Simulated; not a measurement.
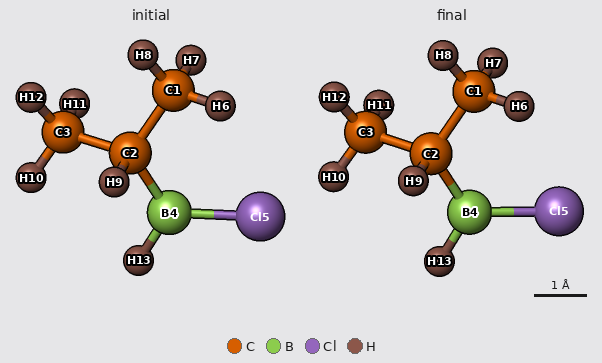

The structure of C3H8BCl before (left) and after (right) a relaxation, at one scale.

The picture is a ball-and-stick view, seen at a tilt.

The start comes from PBE-D4/def2-SVP.

Level of theory: RKS PBE0-D4/def2-TZVP.

The input:
```yaml
crystal:
  periodic: [false, false, false]
  atoms:
    - {symbol: C, position_ang: [-1.283909, -0.565176, 0.304572]}
    - {symbol: C, position_ang: [0.051159, 0.187316, 0.279385]}
    - {symbol: C, position_ang: [1.253108, -0.750165, 0.049555]}
    - {symbol: B, position_ang: [0.128236, 1.470753, -0.618515]}
    - {symbol: Cl, position_ang: [-1.302992, 2.217036, -1.330250]}
    - {symbol: H, position_ang: [-2.134192, 0.113251, 0.515097]}
    - {symbol: H, position_ang: [-1.486616, -1.044710, -0.675990]}
    - {symbol: H, position_ang: [-1.284039, -1.367042, 1.071766]}
    - {symbol: H, position_ang: [0.207345, 0.661469, 1.287688]}
    - {symbol: H, position_ang: [2.217603, -0.204323, 0.079427]}
    - {symbol: H, position_ang: [1.183109, -1.247514, -0.940626]}
    - {symbol: H, position_ang: [1.290782, -1.552080, 0.816013]}
    - {symbol: H, position_ang: [1.180807, 2.046385, -0.823322]}
basis:
  gaussian: {orbitals: def2-TZVP}
hamiltonian: {xc: pbe0, dispersion: d4}
relax: {f_tol: 0.005, max_steps: 150}
```

### Summarise the run.

Over 12 accepted moves (13 points after the start) the energy falls by 0.047 eV. Largest force component: 0.48 eV/Å at the start, 0.00083 eV/Å at the end. The line search rejected the trial step at point 11 of the run, counted from 0. The largest move after the best rigid fit is that of Cl5, 0.20 Å. By element the largest moves are Cl 0.20 Å, H 0.10 Å, C 0.03 Å, B 0.02 Å. Near-neighbour distances that change, for instance: B4–H13 1.217 → 1.195 Å, C2–H9 1.125 → 1.106 Å, C1–H6 1.108 → 1.092 Å, B4–Cl5 1.764 → 1.750 Å. Among the angles between lasting bonds that change: B4–C2–H9 99.3° → 102.1°. The run took roughly 3 core-minutes on a shared host.

Hardware used: 4 threads of Arm Neoverse V1. The machine was shared, and the program was a development build.
